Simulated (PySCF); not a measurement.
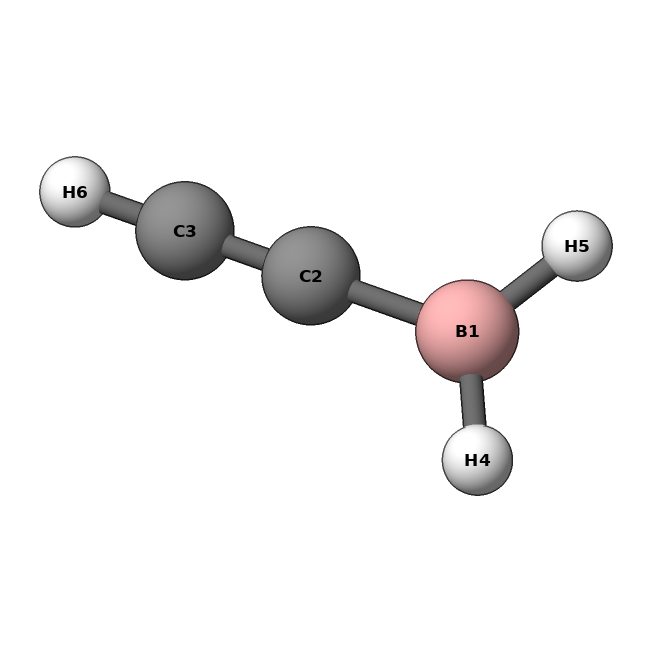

The questions are on Mulliken charges. The computed structure is the end point of a GFN2-xTB optimisation. No frequency run is at hand to confirm it as a minimum. Properties computed with PBE0/pcSseg-1, gas phase (PySCF 2.14.0).

**Which atom carries the highest charge (most positive or least negative)?**

B1 (0.18 e).

**And the lowest?**

C3 (−0.19 e).

Give the Mulliken charges atom by atom.

```csv
atom,value (e)
B1,0.18
C2,−0.04
C3,−0.19
H4,−0.01
H5,−0.01
H6,0.07
```

Mulliken values depend strongly on the basis set and can even reverse the polarity of a bond. The geometry is semi-empirical. Around B such bond lengths and angles can be off by a tenth of an ångström or more and by several degrees, and values that hang on the shape move with them.

The PBE0/pcSseg-1 NMR shielding run behind this (6 atoms in its input) needed 2.7 s of wall time on one thread (processor not recorded).
